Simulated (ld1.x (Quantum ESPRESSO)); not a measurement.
Pseudopotential generation, with input and output: Be

Beryllium (Be, Z = 4), core none, reference valence 1s2 2s2 2p0, valence charge 4. Computed at this level: PAW potential, PBE, non-relativistic, made with ld1.x (Quantum ESPRESSO) 7.5.

**The input**
```
 &input
   title='Be', zed=4., rel=0, dft='PBE', iswitch=3,
   config='[He] 2s2 2p0 3d-2',
   nld=3, rlderiv=2.15, eminld=-10.0, emaxld=5.0, deld=0.04
 /
 &inputp
   pseudotype=3, lpaw=.true., tm=.true., lloc=-1, rcloc=0.70,
   nlcc=.false.,
   which_augfun='BESSEL', rmatch_augfun=0.90,
   file_pseudopw='Be.UPF', file_wfcaegen='ae.wfc', file_wfcncgen='nc.wfc', file_beta='beta', file_chi='chi', file_wfcusgen='us.wfc'
 /
6
1S  1  0   2.00   0.00  0.80  0.95  0.0
2S  2  0   2.00   0.00  0.80  0.95  0.0
2P  2  1   0.00   0.00  1.40  1.95  0.0
2P  2  1   0.00  -0.95  1.40  1.95  0.0
3D  3  2  -2.00   0.10  1.45  1.95  0.0
3D  3  2  -2.00   1.15  1.45  1.95  0.0
 &test
   configts(1)='1s2 2s2 2p0'
 /
```

**Input of the test run**
```
 &input
   title='Be', zed=4., rel=0, dft='PBE', iswitch=2,
   config='[He] 2s2 2p0 3d-2'
 /
 &test
   file_pseudo='Be.UPF', nconf=8,
   configts(1)='1s2 2s2 2p0',
   configts(2)='1s2 2s1 2p0',
   configts(3)='1s2 2s0 2p0',
   configts(4)='1s2 2s1.5 2p0',
   configts(5)='1s2 2s0 2p1',
   configts(6)='1s2 2s1 2p1',
   configts(7)='1s2 2s0 2p2',
   configts(8)='1s1 2s2 2p0'
 /
```

Command:
```bash
ld1.x < Be.in > Be.out
```

**Log**
```
     Program LD1 v.7.5
     --------------------------- All-electron run ----------------------------

     Be

     atomic number is  4.00
     dft =PBE   lsd =0 sic =0 latt =0  beta=0.20 tr2=1.0E-14
     Exchange-correlation= PBE
                           (   1   4   3   4   0   0   0)
     mesh =1041 r(mesh) = 100.85720 a.u. xmin = -7.00 dx = 0.01250
     1 Ry =  13.60569312 eV

     n l     nl                  e(Ry)          e(Ha)          e(eV)
     1 0     1S 1( 2.00)        -7.8052        -3.9026      -106.1957
     2 0     2S 1( 2.00)        -0.4122        -0.2061        -5.6089
     2 1     2P 1( 0.00)        -0.1484        -0.0742        -2.0196

     final scf error:  6.2E-15 reached in  23 iterations

     Etot =     -29.260131 Ry,     -14.630066 Ha,    -398.104366 eV

     Ekin =      29.116617 Ry,      14.558308 Ha,     396.151750 eV
     Encl =     -67.276028 Ry,     -33.638014 Ha,    -915.336988 eV
     Eh   =      14.337513 Ry,       7.168757 Ha,     195.071808 eV
     Exc  =      -5.438234 Ry,      -2.719117 Ha,     -73.990936 eV

     normalization and overlap integrals

     s(1S/1S) =  1.000000  <r> =   0.4209  <r2> =    0.2417  r(max) =   0.2661
     s(2S/2S) =  1.000000  <r> =   2.6039  <r2> =    8.1486  r(max) =   2.0415
     s(2P/2P) =  1.000000  <r> =   3.2182  <r2> =   13.2378  r(max) =   2.2846

     ------------------------ End of All-electron run ------------------------

     --------------------- Generating PAW atomic setup --------------------

      Generating local potential from pseudized AE potential:
      Matching radius rcloc =   0.7000

      Local pseudo, rcloc= 0.697 Estimated cut-off energy=    47.80 Ry

      Computing core charge for PAW:
      Integrated core pseudo-charge :   0.00
      Wfc-us  1S rcutus= 0.941  Estimated cut-off energy=    59.14 Ry
      Wfc-us  2S rcutus= 0.941  Estimated cut-off energy=   129.08 Ry
      Wfc-us  2P rcutus= 1.942  Estimated cut-off energy=    19.57 Ry
      Wfc-us  2P rcutus= 1.942  Estimated cut-off energy=    18.34 Ry
      Wfc-us  3D rcutus= 1.942  Estimated cut-off energy=    26.94 Ry
      Wfc-us  3D rcutus= 1.942  Estimated cut-off energy=    27.90 Ry

     Required augmentation: BESSEL   radius:    0.900000
     Suggested rho cutoff for augmentation: 120.98 Ry

     Estimated PAW energy =  -29.260131 Ryd

     The PAW screened D coefficients
    -6.57589    -0.68870     0.00000     0.00000     0.00000     0.00000
    -0.68870    -1.02280     0.00000     0.00000     0.00000     0.00000
     0.00000     0.00000    -0.01556    -0.01604     0.00000     0.00000
     0.00000     0.00000    -0.01604    -0.01330     0.00000     0.00000
     0.00000     0.00000     0.00000     0.00000    -0.00077    -0.00241
     0.00000     0.00000     0.00000     0.00000    -0.00241    -0.00322

     The PAW descreened D coefficients (US)
    -3.31276    -1.25719     0.00000     0.00000     0.00000     0.00000
    -1.25719    -1.63306     0.00000     0.00000     0.00000     0.00000
     0.00000     0.00000     0.10661     0.06451     0.00000     0.00000
     0.00000     0.00000     0.06451     0.03374     0.00000     0.00000
     0.00000     0.00000     0.00000     0.00000    -0.03690    -0.03600
     0.00000     0.00000     0.00000     0.00000    -0.03600    -0.03307

     ------------------- End of pseudopotential generation -------------------

     --------------------------- All-electron run ----------------------------

     Be

     atomic number is  4.00
     dft = SLA  PW   PBX  PBC   lsd =0 sic =0 latt =0  beta=0.20 tr2=1.0E-14
     Exchange-correlation=  SLA  PW   PBX  PBC
                           (   1   4   3   4   0   0   0)
     mesh =1041 r(mesh) = 100.85720 a.u. xmin = -7.00 dx = 0.01250
     1 Ry =  13.60569312 eV

     n l     nl                  e(Ry)          e(Ha)          e(eV)
     1 0     1S 1( 2.00)        -7.8052        -3.9026      -106.1957
     2 0     2S 1( 2.00)        -0.4122        -0.2061        -5.6089
     2 1     2P 1( 0.00)        -0.1484        -0.0742        -2.0196

     final scf error:  6.2E-15 reached in  23 iterations

     Etot =     -29.260131 Ry,     -14.630066 Ha,    -398.104366 eV

     Ekin =      29.116617 Ry,      14.558308 Ha,     396.151750 eV
     Encl =     -67.276028 Ry,     -33.638014 Ha,    -915.336988 eV
     Eh   =      14.337513 Ry,       7.168757 Ha,     195.071808 eV
     Exc  =      -5.438234 Ry,      -2.719117 Ha,     -73.990936 eV

     normalization and overlap integrals

     s(1S/1S) =  1.000000  <r> =   0.4209  <r2> =    0.2417  r(max) =   0.2661
     s(2S/2S) =  1.000000  <r> =   2.6039  <r2> =    8.1486  r(max) =   2.0415
     s(2P/2P) =  1.000000  <r> =   3.2182  <r2> =   13.2378  r(max) =   2.2846

     ------------------------ End of All-electron run ------------------------

     Computing logarithmic derivative in   2.15971
     Computing logarithmic derivative in   2.15971
     Computing the partial wave expansion
     R is outside the sphere for l=    0 j= 0.00
     R is outside the sphere for l=    0 j= 0.00
     R is outside the sphere for l=    1 j= 0.00
     R is outside the sphere for l=    1 j= 0.00
     R is outside the sphere for l=    2 j= 0.00
     R is outside the sphere for l=    2 j= 0.00

     ---------------------- Testing the pseudopotential ----------------------

     Be

     atomic number is  4.00   valence charge is  4.00
     dft = SLA  PW   PBX  PBC   lsd =0 sic =0 latt =0  beta=0.20 tr2=1.0E-14
     mesh =1041 r(mesh) = 100.85720 xmin = -7.00 dx = 0.01250

     n l     nl             e AE (Ry)        e PS (Ry)    De AE-PS (Ry)
     1 0     1S   1( 2.00)       -7.80524       -7.80524        0.00000
     2 0     2S   1( 2.00)       -0.41224       -0.41224        0.00000
     2 1     2P   1( 0.00)       -0.14844       -0.14844        0.00000

     eps = 3.0E-15  iter =  1

     Etot =     -29.260131 Ry,     -14.630066 Ha,    -398.104366 eV
     Etotps =   -29.260131 Ry,     -14.630066 Ha,    -398.104364 eV

     Ekin =      29.116640 Ry,      14.558320 Ha,     396.152063 eV
     Encl =     -67.276051 Ry,     -33.638025 Ha,    -915.337299 eV
     Ehrt =      14.337514 Ry,       7.168757 Ha,     195.071809 eV
     Ecxc =      -5.438234 Ry,      -2.719117 Ha,     -73.990937 eV

     ---------------------- End of pseudopotential test ----------------------
```

**Output of the test run (extracts)**
```
     ---------------------- Testing the pseudopotential ----------------------

     Be

     atomic number is  4.00   valence charge is  4.00
     dft =SLA  PW   PBX  PBC   lsd =0 sic =0 latt =0  beta=0.20 tr2=1.0E-14
     mesh =1041 r(mesh) = 100.85720 xmin = -7.00 dx = 0.01250

     n l     nl             e AE (Ry)        e PS (Ry)    De AE-PS (Ry)
     1 0     1S   1( 2.00)       -7.80524       -7.80524        0.00000
     2 0     2S   1( 2.00)       -0.41224       -0.41224        0.00000
     2 1     2P   1( 0.00)       -0.14844       -0.14844        0.00000

     eps = 5.7E-15  iter =  1

     Etot =     -29.260131 Ry,     -14.630066 Ha,    -398.104363 eV
     Etotps =   -29.260131 Ry,     -14.630066 Ha,    -398.104365 eV

     Ekin =      29.116640 Ry,      14.558320 Ha,     396.152063 eV
     Encl =     -67.276051 Ry,     -33.638025 Ha,    -915.337300 eV
     Ehrt =      14.337514 Ry,       7.168757 Ha,     195.071809 eV
     Ecxc =      -5.438234 Ry,      -2.719117 Ha,     -73.990937 eV

     ---------------------- End of pseudopotential test ----------------------

     ---------------------- Testing the pseudopotential ----------------------

     Be

     atomic number is  4.00   valence charge is  4.00
     dft =SLA  PW   PBX  PBC   lsd =0 sic =0 latt =0  beta=0.20 tr2=1.0E-14
     mesh =1041 r(mesh) = 100.85720 xmin = -7.00 dx = 0.01250

     n l     nl             e AE (Ry)        e PS (Ry)    De AE-PS (Ry)
     1 0     1S   1( 2.00)       -8.65584       -8.65610        0.00026
     2 0     2S   1( 1.00)       -1.00680       -1.00680        0.00000
     2 1     2P   1( 0.00)       -0.71859       -0.71852       -0.00007

     eps = 5.2E-15  iter =  7

     Etot =     -28.558281 Ry,     -14.279141 Ha,    -388.555211 eV
     Etotps =   -28.558282 Ry,     -14.279141 Ha,    -388.555216 eV
     dEtot_ae =       0.701850 Ry
     dEtot_ps =       0.701850 Ry,   Delta E=       0.000000 Ry

     Ekin =      28.437374 Ry,      14.218687 Ha,     386.910180 eV
     Encl =     -63.626105 Ry,     -31.813053 Ha,    -865.677262 eV
     Ehrt =      11.620618 Ry,       5.810309 Ha,     158.106566 eV
     Ecxc =      -4.990168 Ry,      -2.495084 Ha,     -67.894700 eV

     ---------------------- End of pseudopotential test ----------------------

     ---------------------- Testing the pseudopotential ----------------------

     Be

     atomic number is  4.00   valence charge is  4.00
     dft =SLA  PW   PBX  PBC   lsd =0 sic =0 latt =0  beta=0.20 tr2=1.0E-14
     mesh =1041 r(mesh) = 100.85720 xmin = -7.00 dx = 0.01250

     n l     nl             e AE (Ry)        e PS (Ry)    De AE-PS (Ry)
     1 0     1S   1( 2.00)       -9.72093       -9.72218        0.00126
     2 0     2S   1( 0.00)       -1.53538       -1.53550        0.00013
     2 1     2P   1( 0.00)       -1.27411       -1.27596        0.00185

     eps = 6.8E-15  iter =  7

     Etot =     -27.239331 Ry,     -13.619665 Ha,    -370.609976 eV
     Etotps =   -27.239298 Ry,     -13.619649 Ha,    -370.609534 eV
     dEtot_ae =       2.020800 Ry
     dEtot_ps =       2.020833 Ry,   Delta E=      -0.000033 Ry

     Ekin =      27.120088 Ry,      13.560044 Ha,     368.987589 eV
     Encl =     -58.867780 Ry,     -29.433890 Ha,    -800.936945 eV
     Ehrt =       9.055641 Ry,       4.527821 Ha,     123.208277 eV
     Ecxc =      -4.547248 Ry,      -2.273624 Ha,     -61.868455 eV

     ---------------------- End of pseudopotential test ----------------------

     ---------------------- Testing the pseudopotential ----------------------

     Be

     atomic number is  4.00   valence charge is  4.00
     dft =SLA  PW   PBX  PBC   lsd =0 sic =0 latt =0  beta=0.20 tr2=1.0E-14
     mesh =1041 r(mesh) = 100.85720 xmin = -7.00 dx = 0.01250

     n l     nl             e AE (Ry)        e PS (Ry)    De AE-PS (Ry)
     1 0     1S   1( 2.00)       -8.20056       -8.20065        0.00009
     2 0     2S   1( 1.50)       -0.69797       -0.69797       -0.00000
     2 1     2P   1( 0.00)       -0.41676       -0.41673       -0.00003

     eps = 3.8E-15  iter =  7

     Etot =     -28.983757 Ry,     -14.491879 Ha,    -394.344104 eV
     Etotps =   -28.983757 Ry,     -14.491879 Ha,    -394.344106 eV
     dEtot_ae =       0.276374 Ry
     dEtot_ps =       0.276374 Ry,   Delta E=      -0.000000 Ry

     Ekin =      28.852617 Ry,      14.426308 Ha,     392.559852 eV
     Encl =     -65.598462 Ry,     -32.799231 Ha,    -892.512543 eV
     Ehrt =      12.984318 Ry,       6.492159 Ha,     176.660649 eV
     Ecxc =      -5.222230 Ry,      -2.611115 Ha,     -71.052063 eV

     ---------------------- End of pseudopotential test ----------------------

     ---------------------- Testing the pseudopotential ----------------------

     Be

     atomic number is  4.00   valence charge is  4.00
     dft =SLA  PW   PBX  PBC   lsd =0 sic =0 latt =0  beta=0.20 tr2=1.0E-14
     mesh =1041 r(mesh) = 100.85720 xmin = -7.00 dx = 0.01250

     n l     nl             e AE (Ry)        e PS (Ry)    De AE-PS (Ry)
     1 0     1S   1( 2.00)       -8.69378       -8.69398        0.00020
     2 0     2S   1( 0.00)       -1.01028       -1.01016       -0.00011
     2 1     2P   1( 1.00)       -0.72430       -0.72417       -0.00013

     eps = 8.4E-15  iter = 15

     Etot =     -28.271163 Ry,     -14.135582 Ha,    -384.648772 eV
     Etotps =   -28.271118 Ry,     -14.135559 Ha,    -384.648153 eV
     dEtot_ae =       0.988968 Ry
     dEtot_ps =       0.989013 Ry,   Delta E=      -0.000046 Ry

     Ekin =      28.131758 Ry,      14.065879 Ha,     382.752063 eV
     Encl =     -62.991500 Ry,     -31.495750 Ha,    -857.043023 eV
     Ehrt =      11.522300 Ry,       5.761150 Ha,     156.768883 eV
     Ecxc =      -4.933676 Ry,      -2.466838 Ha,     -67.126077 eV

     ---------------------- End of pseudopotential test ----------------------

     ---------------------- Testing the pseudopotential ----------------------

     Be

     atomic number is  4.00   valence charge is  4.00
     dft =SLA  PW   PBX  PBC   lsd =0 sic =0 latt =0  beta=0.20 tr2=1.0E-14
     mesh =1041 r(mesh) = 100.85720 xmin = -7.00 dx = 0.01250

     n l     nl             e AE (Ry)        e PS (Ry)    De AE-PS (Ry)
     1 0     1S   1( 2.00)       -7.90944       -7.91037        0.00093
     2 0     2S   1( 1.00)       -0.45298       -0.45303        0.00005
     2 1     2P   1( 1.00)       -0.18634       -0.18635        0.00001

     eps = 5.9E-16  iter =  9

     Etot =     -28.994777 Ry,     -14.497388 Ha,    -394.494037 eV
     Etotps =   -28.994756 Ry,     -14.497378 Ha,    -394.493759 eV
     dEtot_ae =       0.265354 Ry
     dEtot_ps =       0.265375 Ry,   Delta E=      -0.000021 Ry

     Ekin =      28.837016 Ry,      14.418508 Ha,     392.347592 eV
     Encl =     -66.503528 Ry,     -33.251764 Ha,    -904.826587 eV
     Ehrt =      14.020265 Ry,       7.010133 Ha,     190.755427 eV
     Ecxc =      -5.348510 Ry,      -2.674255 Ha,     -72.770191 eV

     ---------------------- End of pseudopotential test ----------------------

     ---------------------- Testing the pseudopotential ----------------------

     Be

     atomic number is  4.00   valence charge is  4.00
     dft =SLA  PW   PBX  PBC   lsd =0 sic =0 latt =0  beta=0.20 tr2=1.0E-14
     mesh =1041 r(mesh) = 100.85720 xmin = -7.00 dx = 0.01250

     n l     nl             e AE (Ry)        e PS (Ry)    De AE-PS (Ry)
     1 0     1S   1( 2.00)       -7.99860       -8.00057        0.00196
     2 0     2S   1( 0.00)       -0.48367       -0.48374        0.00007
     2 1     2P   1( 2.00)       -0.21601       -0.21602        0.00001

     eps = 5.3E-15  iter = 13

     Etot =     -28.727484 Ry,     -14.363742 Ha,    -390.857335 eV
     Etotps =   -28.727412 Ry,     -14.363706 Ha,    -390.856354 eV
     dEtot_ae =       0.532647 Ry
     dEtot_ps =       0.532719 Ry,   Delta E=      -0.000072 Ry

     Ekin =      28.553890 Ry,      14.276945 Ha,     388.495466 eV
     Encl =     -65.766274 Ry,     -32.883137 Ha,    -894.795740 eV
     Ehrt =      13.757480 Ry,       6.878740 Ha,     187.180057 eV
     Ecxc =      -5.272509 Ry,      -2.636254 Ha,     -71.736137 eV

     ---------------------- End of pseudopotential test ----------------------

     ---------------------- Testing the pseudopotential ----------------------

     Be

     atomic number is  4.00   valence charge is  4.00
     dft =SLA  PW   PBX  PBC   lsd =0 sic =0 latt =0  beta=0.20 tr2=1.0E-14
     mesh =1041 r(mesh) = 100.85720 xmin = -7.00 dx = 0.01250

     n l     nl             e AE (Ry)        e PS (Ry)    De AE-PS (Ry)
     1 0     1S   1( 1.00)      -11.11946      -11.12400        0.00454
     2 0     2S   1( 2.00)       -1.32568       -1.32483       -0.00085
     2 1     2P   1( 0.00)       -1.03409       -0.84994       -0.18415  !

     eps = 9.1E-15  iter = 13

     Etot =     -19.833118 Ry,      -9.916559 Ha,    -269.843316 eV
     Etotps =   -19.830719 Ry,      -9.915360 Ha,    -269.810679 eV
     dEtot_ae =       9.427013 Ry
     dEtot_ps =       9.429412 Ry,   Delta E=      -0.002399 Ry

     Ekin =      19.340164 Ry,       9.670082 Ha,     263.136331 eV
     Encl =     -42.892273 Ry,     -21.446136 Ha,    -583.579099 eV
     Ehrt =       6.934139 Ry,       3.467069 Ha,      94.343766 eV
     Ecxc =      -3.212749 Ry,      -1.606375 Ha,     -43.711678 eV

     ---------------------- End of pseudopotential test ----------------------
```

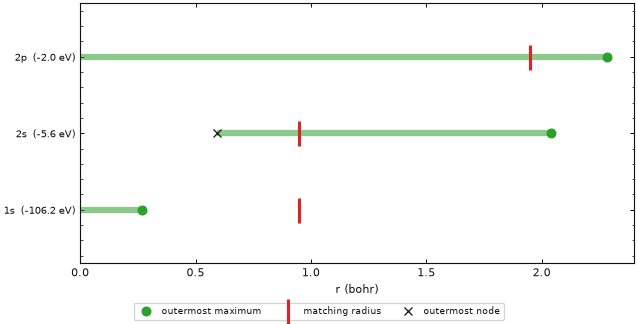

Figure 1. Outer shells of the all-electron reference atom: each bar runs from the outermost node (or the nucleus) to the outermost maximum of u(r); the tick is the radius chosen for the pseudo-wave. Shells without a tick have no pseudo-wave of their own. Levels, nodes and maxima are from ld1.x, non-relativistic.

- Radii against the shells: 1s: 0.95 bohr, outside the maximum; 2s: 0.95 bohr, between node and maximum; 2p: 1.95 bohr, inside the maximum. The d channel couldn't be tested for ghost states or cutoffs, since the overlap operator isn't positive definite there.

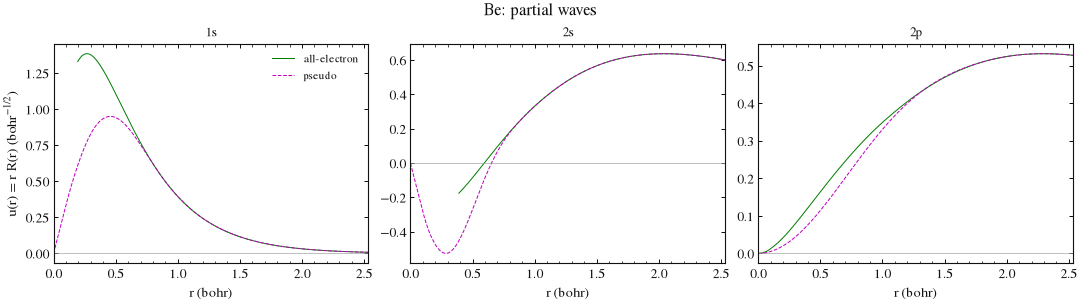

Figure 2. Partial waves u(r) = r R(r), all-electron (solid) and pseudo (dashed). The innermost oscillations of some all-electron curves aren't drawn. Reference configuration 1s2 2s2 2p0.

- Matching radii: 1s at 0.95 bohr; 2s at 0.95 bohr; 2p at 1.95 bohr. The curves merge smoothly, so the plot gives these only roughly.
- Nodes of the pseudo-waves: 1s has no node; 2s has a node at about 0.7 bohr; 2p has no node. A node in 2s is allowed, since a lower shell of the same l is also in the valence. The potential isn't sound: its overlap operator has a negative eigenvalue, -7.7.

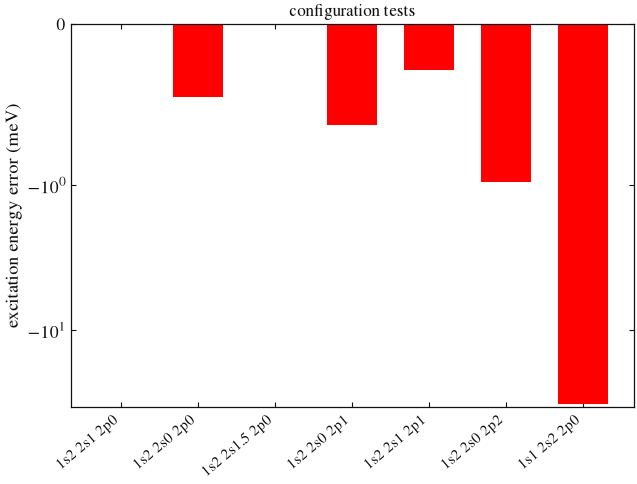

Figure 3. Errors, all-electron minus pseudo, of the energies of valence configurations relative to the unpolarised reference 1s2 2s2 2p0.

- Worst configuration: 1s1 2s2 2p0 (charge +1): the error is -33 meV on an all-electron energy of +128.26 eV relative to the reference, or 0.025 %.
- Configurations within 10 meV and within 50 meV: 6 and 7 of 7.
- Errors in meV: 1s2 2s1 2p0: 0.0; 1s2 2s0 2p0: -0.4; 1s2 2s1.5 2p0: 0.0; 1s2 2s0 2p1: -0.6; 1s2 2s1 2p1: -0.3; 1s2 2s0 2p2: -1.0; 1s1 2s2 2p0: -33.

**Summary**

- outcome: generated, but the overlap operator is not positive, so unusable
- largest excitation error: -33 meV (all-electron minus pseudo) for 1s1 2s2 2p0, out of 7 test configurations
- lowest eigenvalue of the overlap operator S in a Bessel basis (separate test): -7.7 (d channel); it is negative, so in a basis up to 400 Ry S is not positive definite
- range over which the phases arctan(r u′/u) at the test radius agree within 0.05 rad (a looser test near the poles than one of phase shifts): s: over the whole range computed; p: up to about 1.0 Ry; d: not judged
- hardware: 1 CPU thread, shared host
- wall time: 5.8 s

**Remarks**

The d channel couldn't be tested for ghost states or cutoffs, since the overlap operator isn't positive definite there.
